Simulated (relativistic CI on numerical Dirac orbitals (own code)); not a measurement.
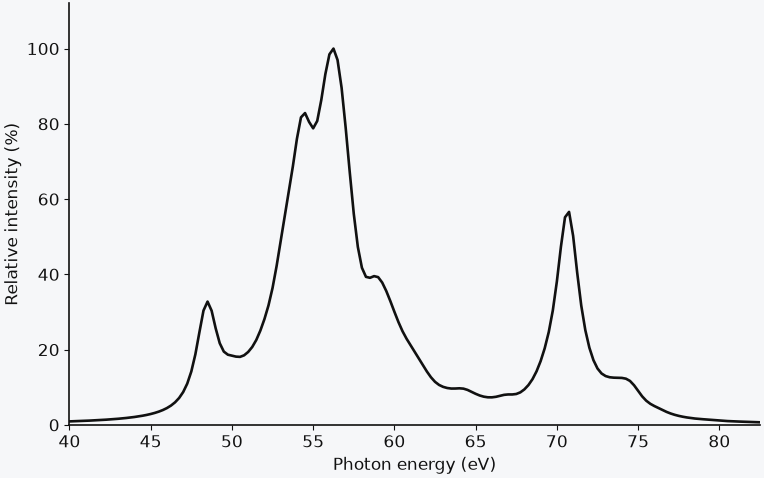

Computed core-level spectrum (absorption) of an ion of charge +5 in a field of D3d symmetry with 10Dq = 38,900, Dσ = 1,200, Dτ = −10 cm⁻¹. Multiplet model: relativistic Dirac–Coulomb–Breit theory, one configuration a step, Slater integrals scaled by 0.7, 300 K, Voigt broadening (Lorentzian 1.5 eV, Gaussian 0.3 eV full widths), computed with a radial Dirac CI code.

Identify the element and the shell or line.

Answer. O₂,₃ X-ray absorption of Ir⁵⁺ (iridium, Z = 77), initial configuration [Xe] 4f¹⁴ 5d⁴. The main maxima lie at 48.5 eV (33), 54.5 eV (83), 56.2 eV (100) and 70.7 eV (57), heights in % of the largest; the centroid is at 58.8 eV. The ground state has S = 1.01.

Limits of the model: free-ion energies, so absolute edge positions are off by a few eV from solids; core and valence shell share one n, so the strongest features autoionise and are far broader and can lie several eV off in experiment.
